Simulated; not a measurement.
# MgScC2N2: one candidate of a structure search, part 2 of 3

The task: take a trial cell of MgScC2N2 to zero force and stress.

DFT PBE, scalar-relativistic, plane waves, PAW.

## 4. A loose first relaxation

input.yaml, as its differences from that of step 3:

```diff
@@ -28 +28,6 @@
   spin_polarized: true
+relax:
+  adjacent_minimum: "off"
+  f_tol: 0.04
+  max_steps: 70
+  cell: { stress_tol: 0.4 }
```

Started as:

```
dft run input.yaml --threads 1 --pin off --max-ram 2560MiB --backend cpu --events-out ev --progress --plain --runs-dir out
```

The log of the run:

```text
Warning: RAYON_NUM_THREADS=1 ignored (pool sized by the plan → 1); use --threads N
Engine: dft, x86_64-unknown-linux-gnu
Pseudopotentials: kind: paw
Pseudopotential: Mg, paw, valence charge 10, recommended cutoff 420 eV (normal), Mg.paw
Pseudopotential: Sc, paw, valence charge 11, recommended cutoff 420 eV (normal), Sc.paw
Pseudopotential: C, paw, valence charge 4, recommended cutoff 420 eV (normal), C.paw
Pseudopotential: N, paw, valence charge 5, recommended cutoff 420 eV (normal), N.paw
Functional definition: PBE
  parameter kappa = 0.804
  parameter beta = 0.06672455060314922
  exchange = pbe_x(kappa = kappa, mu = beta*pi^2/3)
  correlation = pbe_c(beta = beta)
Crystal: 6 atoms, lattice volume = 132.227 Å³
Basis set: ecut = 420 eV, 2597 PW (Γ), exchange–correlation on 60×60×108 points (8 copies of the dense FFT grid, shifted against one another)
Bands: 28, of which v1, the nominal top of the filled ones, is band 20 counted from 1 (19 counted from 0)
Symmetry: 2 space group operations
Space group: P-1 (ITA 2), of the structure as read, at distance tolerance 5.1e-5 Å
Magnetic group: BNS 2.4 (UNI 4), of the structure as read, at distance tolerance 5.1e-5 Å
k-points: 20 of 32
Non-local potential: Mg, projectors of the file, l = 0: 3, l = 1: 2, l = 2: 1
Non-local potential: Sc, projectors of the file, l = 0: 3, l = 1: 2, l = 2: 3, l = 3: 1
Non-local potential: C, projectors of the file, l = 0: 2, l = 1: 2, l = 2: 1
Non-local potential: N, projectors of the file, l = 0: 2, l = 1: 2, l = 2: 1
PAW form: soft (Blöchl's): semilocal exchange-correlation on the pseudo side does not see the compensation charge
PAW one-centre angular grid: Mg, 110 points (default); XC on 64 Gauss nodes
PAW one-centre angular grid: Sc, 590 points (default); XC on 64 Gauss nodes
PAW one-centre angular grid: C, 110 points (default); XC on 64 Gauss nodes
PAW one-centre angular grid: N, 110 points (default); XC on 64 Gauss nodes
Initial density: superposition of atomic densities (chi_scale 0.1, normalization cell, long waves kept (reshape's long-wave potential 0.24 eV rms))
Starting moments: Σ|m| = 4 μB on 4 of 6 sites
Initial wavefunctions: pseudopotential atomic-orbital guess
Functional: x = pbe(κ = 0.804, μ = 0.2195149727645171), c = pbe(β = 0.06672455060314922)
SCF iter   1: F=—  HF=-5331.391855 eV  |F-HF|=—  |Δ(HF+E_count)|=         —  Δρ=6.78e-2 (↑6.53e-2 ↓6.78e-2)  dr2=3.12e1  dr2_m=1.75e0  M=1.280 μB ∫|m|=1.372 μB  β_m=0.30  ethr=3.10e-3  ⟨swp⟩=5.9  Hψ=5065  notcnv=0
preconditioner: auto → Kerker (q_TF=auto, 2.226 Å⁻¹)  [metal: Δε(μ)=0.015 eV  Ē_g=7.236 eV  σ=0.100 eV  W_gap=0.08  n_scr=26 (ndim 8)  ℏωp=14.1 eV  f_vac=0.000  D(μ)=7.30/eV (n_scr^D=64)]
spin=Collinear: Kerker preconditioning applied to the charge; magnetization (m = ρ↑ − ρ↓) channel mixes plain (no charge-response kernel on spin).
SCF iter   2: F=—  HF=-5328.116569 eV  |F-HF|=—  |Δ(HF+E_count)|=    3.28e0  Δρ=4.64e-2 (↑3.50e-2 ↓4.64e-2)  dr2=1.21e1  dr2_m=8.20e-1  M=1.648 μB ∫|m|=1.673 μB  β_m=0.30  ethr=3.10e-3  ⟨swp⟩=3.0  Hψ=2547  notcnv=0  defer=95
SCF iter   3: F=—  HF=-5325.969180 eV  |F-HF|=—  |Δ(HF+E_count)|=    2.15e0  Δρ=2.61e-2 (↑1.68e-2 ↓2.61e-2)  dr2=2.49e0  dr2_m=3.68e-1  M=1.548 μB ∫|m|=1.562 μB  β_m=0.30  ethr=3.10e-3  ⟨swp⟩=3.2  Hψ=2371  notcnv=0  defer=86
SCF iter   4: F=—  HF=-5325.678824 eV  |F-HF|=—  |Δ(HF+E_count)|=   2.90e-1  Δρ=1.76e-2 (↑1.76e-2 ↓1.33e-2)  dr2=4.08e-1  dr2_m=2.14e-1  M=1.395 μB ∫|m|=1.406 μB  β_m=0.30  ethr=3.10e-3  ⟨swp⟩=2.5  Hψ=1963  notcnv=0  defer=70
SCF iter   5: F=—  HF=-5325.749119 eV  |F-HF|=—  |Δ(HF+E_count)|=   7.03e-2  Δρ=1.17e-2 (↑1.17e-2 ↓1.01e-2)  dr2=5.82e-1  dr2_m=1.18e-1  M=1.508 μB ∫|m|=1.518 μB  β_m=0.30  ethr=1.05e-3  ⟨swp⟩=2.6  Hψ=2182  notcnv=0  defer=70
SCF iter   6: F=—  HF=-5325.753011 eV  |F-HF|=—  |Δ(HF+E_count)|=   3.89e-3  Δρ=8.81e-3 (↑8.81e-3 ↓7.62e-3)  dr2=2.27e-1  dr2_m=6.49e-2  M=1.498 μB ∫|m|=1.508 μB  β_m=0.30  ethr=1.05e-3  ⟨swp⟩=2.0  Hψ=1322  notcnv=0  defer=70
SCF iter   7: F=—  HF=-5325.762734 eV  |F-HF|=—  |Δ(HF+E_count)|=   9.72e-3  Δρ=5.97e-3 (↑5.16e-3 ↓5.97e-3)  dr2=2.38e-2  dr2_m=3.60e-2  M=1.466 μB ∫|m|=1.476 μB  β_m=0.30  ethr=5.82e-4  ⟨swp⟩=2.0  Hψ=1477  notcnv=0  defer=72
Mixer restart at iter 7: flushing history
spin-set hold released at iteration 7 (site moments contracting): the magnetisation degrees of freedom join the quasi-Newton model from the next iteration; the mixer history was flushed
SCF iter   8: F=—  HF=-5325.779708 eV  |F-HF|=—  |Δ(HF+E_count)|=   1.70e-2  Δρ=4.45e-3 (↑4.00e-3 ↓4.45e-3)  dr2=1.66e-2  dr2_m=2.06e-2  M=1.480 μB ∫|m|=1.490 μB  β_m=0.65  ethr=6.11e-5  ⟨swp⟩=1.4  Hψ=1176  notcnv=0  defer=72
SCF iter   9: F=—  HF=-5325.815010 eV  |F-HF|=—  |Δ(HF+E_count)|=   3.53e-2  Δρ=1.30e-3 (↑9.76e-4 ↓1.30e-3)  dr2=4.30e-3  dr2_m=9.57e-4  M=1.573 μB ∫|m|=1.586 μB  β_m=0.82  ethr=4.25e-5  ⟨swp⟩=2.0  Hψ=1782  notcnv=0  defer=72
SCF iter  10: F=—  HF=-5325.820646 eV  |F-HF|=—  |Δ(HF+E_count)|=   5.64e-3  Δρ=9.13e-4 (↑6.63e-4 ↓9.13e-4)  dr2=2.40e-3  dr2_m=4.72e-4  M=1.624 μB ∫|m|=1.636 μB  β_m=0.91  ethr=1.10e-5  ⟨swp⟩=2.1  Hψ=1737  notcnv=0  defer=72
SCF iter  11: F=—  HF=-5325.824593 eV  |F-HF|=—  |Δ(HF+E_count)|=   3.95e-3  Δρ=3.80e-4 (↑3.80e-4 ↓2.52e-4)  dr2=3.67e-4  dr2_m=3.36e-5  M=1.679 μB ∫|m|=1.691 μB  β_m=0.84  ethr=6.14e-6  ⟨swp⟩=2.0  Hψ=1876  notcnv=0  defer=70
SCF iter  12: F=—  HF=-5325.824624 eV  |F-HF|=—  |Δ(HF+E_count)|=   3.05e-5  Δρ=2.08e-4 (↑1.27e-4 ↓2.08e-4)  dr2=2.43e-4  dr2_m=1.36e-5  M=1.683 μB ∫|m|=1.695 μB  β_m=0.92  ethr=9.40e-7  ⟨swp⟩=2.0  Hψ=1755  notcnv=0  defer=70
SCF iter  13: F=—  HF=-5325.824664 eV  |F-HF|=—  |Δ(HF+E_count)|=   4.06e-5  Δρ=1.23e-4 (↑1.23e-4 ↓8.08e-5)  dr2=3.89e-5  dr2_m=8.10e-6  M=1.679 μB ∫|m|=1.691 μB  β_m=0.96  ethr=6.24e-7  ⟨swp⟩=1.9  Hψ=1115  notcnv=0  defer=70
SCF iter  14: F=—  HF=-5325.824676 eV  |F-HF|=—  |Δ(HF+E_count)|=   1.13e-5  Δρ=4.33e-5 (↑4.33e-5 ↓2.78e-5)  dr2=4.32e-6  dr2_m=1.06e-6  M=1.674 μB ∫|m|=1.687 μB  β_m=0.98  ethr=9.97e-8  ⟨swp⟩=2.0  Hψ=1665  notcnv=0  defer=70
SCF iter  15: F=—  HF=-5325.824681 eV  |F-HF|=—  |Δ(HF+E_count)|=   4.91e-6  Δρ=3.16e-5 (↑3.16e-5 ↓1.81e-5)  dr2=1.65e-6  dr2_m=6.53e-7  M=1.672 μB ∫|m|=1.685 μB  β_m=0.99  ethr=1.11e-8  ⟨swp⟩=2.0  Hψ=1630  notcnv=0  defer=70
SCF iter  16: F=—  HF=-5325.824682 eV  |F-HF|=—  |Δ(HF+E_count)|=   1.61e-6  Δρ=9.61e-6 (↑9.61e-6 ↓7.37e-6)  dr2=5.15e-7  dr2_m=6.21e-8  M=1.670 μB ∫|m|=1.682 μB  β_m=1.00  ethr=4.23e-9  ⟨swp⟩=2.1  Hψ=1736  notcnv=0  defer=70
iter 17 did not close the SCF: its close was put off for a magnetic moment that had not settled (scf_convergence_deferred on its scf_iter line)
SCF iter  17: F=-5325.824682 eV  HF=-5325.824682 eV  |F-HF|=7.25e-9  |Δ(HF+E_count)|=   2.23e-7  Δρ=4.38e-6 (↑4.38e-6 ↓2.76e-6)  dr2=3.54e-8  dr2_m=1.14e-8  M=1.669 μB ∫|m|=1.681 μB  β_m=1.00  ethr=2.56e-10  ⟨swp⟩=10.0  Hψ=5935  notcnv=0
iter 18 did not close the SCF: its close was put off for a magnetic moment that had not settled (scf_convergence_deferred on its scf_iter line)
SCF iter  18: F=-5325.824682 eV  HF=-5325.824682 eV  |F-HF|=4.94e-9  |Δ(HF+E_count)|=   6.07e-8  Δρ=1.68e-6 (↑1.54e-6 ↓1.68e-6)  dr2=6.17e-9  dr2_m=2.07e-9  M=1.669 μB ∫|m|=1.681 μB  β_m=1.00  ethr=9.08e-11  ⟨swp⟩=2.0  Hψ=3817  notcnv=0
iter 19 did not close the SCF: its close was put off for a magnetic moment that had not settled (scf_convergence_deferred on its scf_iter line)
SCF iter  19: F=-5325.824682 eV  HF=-5325.824682 eV  |F-HF|=5.29e-10  |Δ(HF+E_count)|=   1.61e-8  Δρ=1.40e-6 (↑1.40e-6 ↓9.00e-7)  dr2=3.90e-9  dr2_m=9.47e-10  M=1.668 μB ∫|m|=1.681 μB  β_m=1.00  ethr=1.58e-11  ⟨swp⟩=2.1  Hψ=3404  notcnv=0
SCF iter  20: F=-5325.824682 eV  HF=-5325.824682 eV  |F-HF|=5.12e-10  |Δ(HF+E_count)|=   8.01e-9  Δρ=6.82e-7 (↑5.54e-7 ↓6.82e-7)  dr2=1.22e-9  dr2_m=2.48e-10  M=1.668 μB ∫|m|=1.680 μB  ethr=1.00e-11  ⟨swp⟩=2.4  Hψ=3407  notcnv=0
SCF 1 converged in 20 iterations: F = -5325.824682 eV  dr2 = 1.22e-9
relax step   1: F+E_penalty+E_count = -5325.82468244 eV  Δ(F+E_penalty+E_count) = +0.000e0 eV  max|allowed force component| = 2.898e0 eV/Å  Δτ_max = 0.0000 Å  P = +4.383 GPa  Ω = 132.227 Å³  (20 SCF iters, dr2 threshold 1.00e-7 eV, accepted)
[... from here on, the SCF cycles and remarks between the steps are left out ...]
relax step   2: F+E_penalty+E_count = -5326.84051198 eV  Δ(F+E_penalty+E_count) = -1.016e0 eV  max|allowed force component| = 8.019e-1 eV/Å  Δτ_max = 0.1028 Å  P = -1.987 GPa  Ω = 123.741 Å³  energy of the carried Pulay correction = +1.237e-2 eV  (16 SCF iters, dr2 threshold 6.00e-7 eV, accepted)
relax step   3: F+E_penalty+E_count = -5327.31738580 eV  Δ(F+E_penalty+E_count) = -4.769e-1 eV  max|allowed force component| = 2.541e-1 eV/Å  Δτ_max = 0.0602 Å  P = -3.583 GPa  Ω = 113.398 Å³  energy of the carried Pulay correction = +2.860e-2 eV  (26 SCF iters, dr2 threshold 6.00e-7 eV, accepted)
relax step   4: F+E_penalty+E_count = -5327.78863045 eV  Δ(F+E_penalty+E_count) = -4.712e-1 eV  max|allowed force component| = 6.211e-1 eV/Å  Δτ_max = 0.0378 Å  P = -4.512 GPa  Ω = 102.934 Å³  energy of the carried Pulay correction = +4.648e-2 eV  (15 SCF iters, dr2 threshold 6.00e-7 eV, accepted)
relax step   5: F+E_penalty+E_count = -5328.27498047 eV  Δ(F+E_penalty+E_count) = -4.864e-1 eV  max|allowed force component| = 9.397e-1 eV/Å  Δτ_max = 0.0351 Å  P = -4.873 GPa  Ω = 93.738 Å³  energy of the carried Pulay correction = +6.356e-2 eV  (11 SCF iters, dr2 threshold 6.00e-7 eV, accepted)
relax step   6: F+E_penalty+E_count = -5328.77129505 eV  Δ(F+E_penalty+E_count) = -4.963e-1 eV  max|allowed force component| = 1.122e0 eV/Å  Δτ_max = 0.0408 Å  P = -4.662 GPa  Ω = 85.526 Å³  energy of the carried Pulay correction = +8.004e-2 eV  (12 SCF iters, dr2 threshold 6.00e-7 eV, accepted)
relax step   7: F+E_penalty+E_count = -5329.25121312 eV  Δ(F+E_penalty+E_count) = -4.799e-1 eV  max|allowed force component| = 1.228e0 eV/Å  Δτ_max = 0.0481 Å  P = -3.623 GPa  Ω = 78.198 Å³  energy of the carried Pulay correction = +9.581e-2 eV  (10 SCF iters, dr2 threshold 6.00e-7 eV, accepted)
relax step   8: F+E_penalty+E_count = -5329.70936487 eV  Δ(F+E_penalty+E_count) = -4.582e-1 eV  max|allowed force component| = 8.080e-1 eV/Å  Δτ_max = 0.0792 Å  P = -0.946 GPa  Ω = 72.581 Å³  energy of the carried Pulay correction = +1.086e-1 eV  (12 SCF iters, dr2 threshold 6.00e-7 eV, accepted)
relax step   9: F+E_penalty+E_count = -5330.11515929 eV  Δ(F+E_penalty+E_count) = -4.058e-1 eV  max|allowed force component| = 5.960e-1 eV/Å  Δτ_max = 0.1219 Å  P = +3.100 GPa  Ω = 67.950 Å³  energy of the carried Pulay correction = +1.197e-1 eV  (9 SCF iters, dr2 threshold 6.00e-7 eV, accepted)
relax step  10: F+E_penalty+E_count = -5330.41322138 eV  Δ(F+E_penalty+E_count) = -2.981e-1 eV  max|allowed force component| = 6.379e-1 eV/Å  Δτ_max = 0.1811 Å  P = +5.284 GPa  Ω = 66.628 Å³  energy of the carried Pulay correction = +1.230e-1 eV  (9 SCF iters, dr2 threshold 6.00e-7 eV, accepted)
relax step  11: F+E_penalty+E_count = -5330.67208317 eV  Δ(F+E_penalty+E_count) = -2.589e-1 eV  max|allowed force component| = 5.324e-1 eV/Å  Δτ_max = 0.0357 Å  P = +3.934 GPa  Ω = 67.085 Å³  energy of the carried Pulay correction = +1.219e-1 eV  (8 SCF iters, dr2 threshold 6.00e-7 eV, accepted)
relax step  12: F+E_penalty+E_count = -5330.86045774 eV  Δ(F+E_penalty+E_count) = -1.884e-1 eV  max|allowed force component| = 9.710e-2 eV/Å  Δτ_max = 0.0449 Å  P = +0.651 GPa  Ω = 68.408 Å³  energy of the carried Pulay correction = +1.186e-1 eV  (9 SCF iters, dr2 threshold 6.00e-7 eV, accepted)
relax step  13: F+E_penalty+E_count = -5330.89505477 eV  Δ(F+E_penalty+E_count) = -3.460e-2 eV  max|allowed force component| = 1.393e-1 eV/Å  Δτ_max = 0.0707 Å  P = +1.061 GPa  Ω = 68.354 Å³  energy of the carried Pulay correction = +1.187e-1 eV  (8 SCF iters, dr2 threshold 6.00e-7 eV, accepted)
relax step  14: F+E_penalty+E_count = -5330.88949678 eV  Δ(F+E_penalty+E_count) = +5.558e-3 eV  max|allowed force component| = 3.327e-1 eV/Å  Δτ_max = 0.0671 Å  P = +1.144 GPa  Ω = 69.448 Å³  energy of the carried Pulay correction = +1.161e-1 eV  (8 SCF iters, dr2 threshold 6.00e-7 eV, rejected (line search))
relax step  15: F+E_penalty+E_count = -5330.90942542 eV  Δ(F+E_penalty+E_count) = -1.437e-2 eV  max|allowed force component| = 1.015e-1 eV/Å  Δτ_max = 0.0118 Å  P = -0.164 GPa  Ω = 69.243 Å³  energy of the carried Pulay correction = +1.166e-1 eV  (9 SCF iters, accepted)
relax step  16: F+E_penalty+E_count = -5330.91313679 eV  Δ(F+E_penalty+E_count) = -3.711e-3 eV  max|allowed force component| = 9.405e-2 eV/Å  Δτ_max = 0.0145 Å  P = +0.290 GPa  Ω = 69.327 Å³  energy of the carried Pulay correction = +1.164e-1 eV  (8 SCF iters, dr2 threshold 6.00e-7 eV, accepted)
relax step  17: F+E_penalty+E_count = -5330.91350217 eV  Δ(F+E_penalty+E_count) = -3.654e-4 eV  max|allowed force component| = 3.550e-2 eV/Å  Δτ_max = 0.0065 Å  P = +0.011 GPa  Ω = 69.334 Å³  energy of the carried Pulay correction = +1.164e-1 eV  (6 SCF iters, dr2 threshold 6.00e-7 eV, accepted)
relax step  18: F+E_penalty+E_count = -5330.95102841 eV  Δ(F+E_penalty+E_count) = -3.753e-2 eV  max|allowed force component| = 6.264e-2 eV/Å  Δτ_max = 0.0000 Å  P = +0.430 GPa  Ω = 69.334 Å³  stress off target by 1.94e0 GPa  SCF on the basis re-selected at this cell (its energy is not comparable with the rows above)  (6 SCF iters)
relax step  19: F+E_penalty+E_count = -5330.95758996 eV  Δ(F+E_penalty+E_count) = -6.562e-3 eV  max|allowed force component| = 3.789e-2 eV/Å  Δτ_max = 0.0090 Å  P = +0.152 GPa  Ω = 69.348 Å³  energy of the carried Pulay correction = +7.527e-5 eV  (8 SCF iters, dr2 threshold 6.00e-7 eV, accepted)
relax step  20: F+E_penalty+E_count = -5330.95796267 eV  Δ(F+E_penalty+E_count) = -3.727e-4 eV  max|allowed force component| = 3.126e-2 eV/Å  Δτ_max = 0.0064 Å  P = +0.079 GPa  Ω = 69.374 Å³  energy of the carried Pulay correction = +3.250e-5 eV  (7 SCF iters, dr2 threshold 6.00e-7 eV, accepted)
relax step  21: F+E_penalty+E_count = -5330.95818466 eV  Δ(F+E_penalty+E_count) = -2.220e-4 eV  max|allowed force component| = 3.175e-2 eV/Å  Δτ_max = 0.0000 Å  P = +0.082 GPa  Ω = 69.374 Å³  stress off target by 3.77e-1 GPa  SCF on the basis re-selected at this cell (its energy is not comparable with the rows above)  (3 SCF iters)
basis re-selected at this cell: Δ(F+E_penalty+E_count) = -2.220e-4 eV, ΔP = +0.003 GPa vs the last step (what re-selecting the basis moved, of the pressure what is left beyond the Pulay correction that the steps carried, after the strain that the cell walked since its last selection, with what the two solves' SCF thresholds leave and, on support functions, any second-order correction that the steps lacked; it is no measure of the basis error at this ecutwfc). The dense FFT grid was sized anew with the basis: this SCF ran on 24×30×60 points, the steps before it on 24×30×54, so part of this shift can come from that change (see relax.cell in the input reference). This SCF's stress stands 3.77e-1 GPa from its target on what of the cell is left free (relax.cell.stress_tol is 4.00e-1 GPa) and its largest allowed force component is 3.18e-2 eV/Å (relax.f_tol is 4.00e-2 eV/Å): within both
SCF converged after 3 iterations
Magnetization: 0.0000 μB (19.5000 up, 19.5000 down)
Absolute magnetization: 0.0000 μB (∫|ρ↑−ρ↓|, with the PAW one-centre terms)
Spin contamination: 0.0000 ħ² per cell (⟨S²⟩ above its minimum at these occupations)
Per-site moments (μB) at R_I (Å): [(-9.515308789030255e-9, 0.830192720608109), (5.025114248449628e-8, 0.939570746516293), (-6.272561832262106e-8, 0.5207529919305159), (-6.272561831157212e-8, 0.5207529919305158), (8.01629548301691e-8, 0.5207529919305159), (8.016295482356101e-8, 0.5207529919305158)]
Free energy (F): -5330.958185 eV
Harris-Foulkes:  -5330.958185 eV  (|F-HF|=4.09e-10)
Internal energy: -5330.955726 eV  (E = F + TS)
E sigma→0 (E₀):  -5330.956955 eV
Entropy (-TS):   -0.002459 eV (-0.410 meV/atom)
Fermi energy:    9.556952 eV
--- Per-component energies (eV) ---
  E_band       = -492.938271
  E_kinetic    = 774.543776
  E_local      = -2953.460870  (includes V_loc(G=0)·N_el)
  E_nonlocal   = 324.553980
  E_hartree    = 996.452891
  E_xc         = -349.094458
  E_vxc        = -437.549563  (∫ρ·V_xc dr)
  E_paw        = -1699.748895  (= ΣΔE_a)
  E_vpaw       = -193.931791  (= ΣTr[D̂ρ^β])
  E_aug_tail   = 0.000210  (compensation charges beyond the density's cutoff)
  E_ewald      = -2424.202361
  E_smearing   = -0.002459  (= −TS)
  E_closure    = 0.000000  (closes the sum)
  Σ components = -5330.958185   (vs F -5330.958185, Δ=0.00e0)
--- Forces (eV/Å), atoms counted from 1 ---
  atom   1  Mg     0.00000000     0.00000000     0.00000000
  atom   2  Sc     0.00000000     0.00000000     0.00000000
  atom   3  C     -0.01401453    -0.01698893     0.01206872
  atom   4  C      0.01401453     0.01698893    -0.01206872
  atom   5  N      0.01857700     0.01529010    -0.03175075
  atom   6  N     -0.01857700    -0.01529010     0.03175075
  max |Σ_I F_I| component: 0.00e0 eV/Å
--- Stress (GPa, compression-positive) ---
        0.006708      -0.027775       0.159124
       -0.027777       0.088694      -0.200673
        0.159126      -0.200673       0.150311
  P = ⅓ Tr σ = 0.0819 GPa (0.819 kbar)
--- Band table (eV; the first three rows and the last of 40) ---
  k-point 0 ↑: bands = ["-66.7020", "-40.1094", "-33.5025", "-33.4766", "-33.3961", "-18.9319", "-18.7580", "-18.6328", "-9.9170", "-9.1909", "0.4300", "1.3674", "1.8358", "2.0915", "3.7069", "3.8521", "4.9466", "5.3654", "8.7226", "9.2202", "11.2098", "11.3098", "11.5209", "11.6350", "13.0407", "14.4885", "14.6689", "15.3499"]
[... 3 lines left out ...]
--- Relaxed structure (19 steps of the walk, 18 accepted, 2 SCFs on fresh bases) ---
  F+E_penalty+E_count = -5330.95818466 eV   max|allowed force component| = 3.175e-2 eV/Å   (the final SCF, on the basis selected at the relaxed cell)
  cell:  # Å, volume = 69.3740 Å³
    - [3.3364591055676334, -0.3064263801795658, 0.3948048063178291]
    - [-1.1717212876554375, 3.698741374586111, -1.3444972070547945]
    - [0.41929874819006957, -3.8892173023892695, 7.132648210368066]
  atoms:
    - { symbol: Mg, position: [0.5, 0.49999999999999994, 0.49999999999999994] }
    - { symbol: Sc, position: [0.0, 0.0, 0.0] }
    - { symbol: C, position: [0.7857616172563069, 0.778402865566703, 0.2040417543485613] }
    - { symbol: C, position: [0.21423838274369286, 0.22159713443329665, 0.7959582456514384] }
    - { symbol: N, position: [0.6404122153679268, 0.547569309512723, 0.264448433126072] }
    - { symbol: N, position: [0.3595877846320729, 0.45243069048727724, 0.7355515668739279] }
--- Löwdin populations: 6 sites ---
  site symbol       q [e]    m [muB]
     0     Mg      8.4810    -0.0000
     1     Sc     10.2261     0.0000
     2      C      4.4271    -0.0000
     3      C      4.4271    -0.0000
     4      N      5.5934     0.0000
     5      N      5.5934     0.0000
  spilling = 0.006458 (of n_electrons = 39.000000)
```

Run time: 86 s. Hardware: 1 thread of AMD EPYC 9R45 (Zen 5), shared host; peak memory 0.56 GiB.

Relaxation path:

```
step  energy from step 1 (eV/cell)  largest force component (eV/Å)  pressure (GPa)  volume (Å³)
   1                        0.0000                          2.8980            4.38       132.23
   2                       -1.0158                          0.8019           -1.99       123.74
   3                       -1.4927                          0.2541           -3.58       113.40
   4                       -1.9639                          0.6211           -4.51       102.93
   5                       -2.4503                          0.9397           -4.87        93.74
   6                       -2.9466                          1.1216           -4.66        85.53
   7                       -3.4265                          1.2280           -3.62        78.20
   8                       -3.8847                          0.8080           -0.95        72.58
   9                       -4.2905                          0.5960            3.10        67.95
  10                       -4.5885                          0.6379            5.28        66.63
  11                       -4.8474                          0.5324            3.93        67.09
  12                       -5.0358                          0.0971            0.65        68.41
  13                       -5.0704                          0.1393            1.06        68.35
  14                       -5.0648                          0.3327            1.14        69.45
  15                       -5.0847                          0.1015           -0.16        69.24
  16                       -5.0885                          0.0940            0.29        69.33
  17                       -5.0888                          0.0355            0.01        69.33
  18                       -5.1263                          0.0626            0.43        69.33
  19                       -5.1329                          0.0379            0.15        69.35
  20                       -5.1333                          0.0313            0.08        69.37
  21                       -5.1335                          0.0318            0.08        69.37
```

Step 1 is the start. Steps 18, 21 each repeat the geometry before them on a plane-wave basis chosen anew, so the energy can jump there without any move. Step 14 was tried and not accepted.

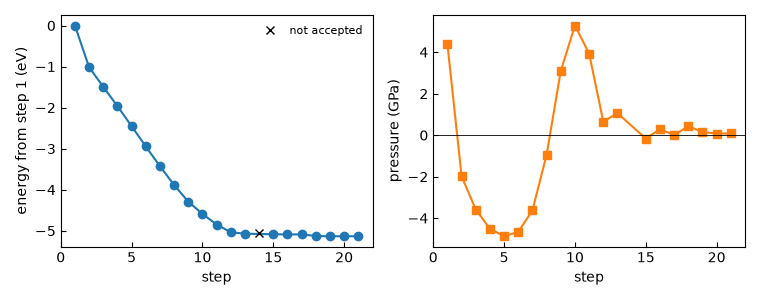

Energy and pressure along the relaxation.

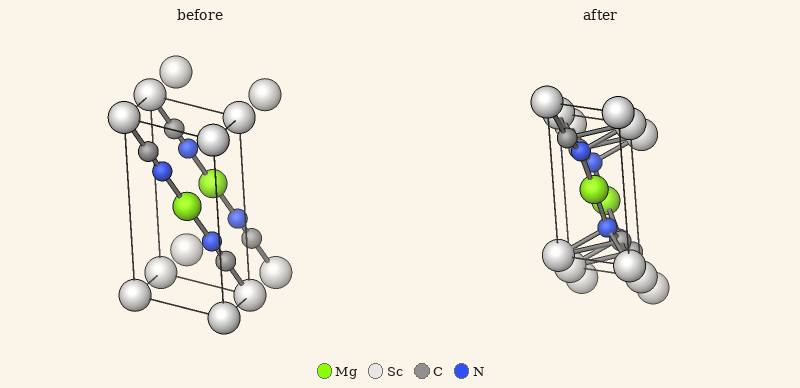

The structure before (left) and after (right) the relaxation, drawn at the same scale.

|  | before | after | change |
| --- | --- | --- | --- |
| a (Å) | 4.051 | 3.374 | -16.7 % |
| b (Å) | 4.408 | 4.106 | -6.9 % |
| c (Å) | 7.904 | 8.135 | +2.9 % |
| α (°) | 103.52 | 137.09 | +32.4 % |
| β (°) | 94.20 | 78.64 | -16.5 % |
| γ (°) | 103.50 | 113.72 | +9.9 % |
| volume (Å³/atom) | 22.04 | 11.56 | -47.5 % |
| shortest distance (Å) | 1.170 | 1.262 | +7.9 % |
| space group (0.01 Å) | P-1 | P-1 | same |

The run keeps the 2 symmetry operations of the start, so it could not have lowered the symmetry.

By site:

| atom | Löwdin electrons |
| --- | --- |
| Mg1 | 8.48 |
| Sc2 | 10.23 |
| C3 | 4.43 |
| C4 | 4.43 |
| N5 | 5.59 |
| N6 | 5.59 |

The Löwdin counts miss 0.25 of the 39 electrons, which the atomic orbitals do not span, so they are no charges.

(Part 2 of 3 ends here.)
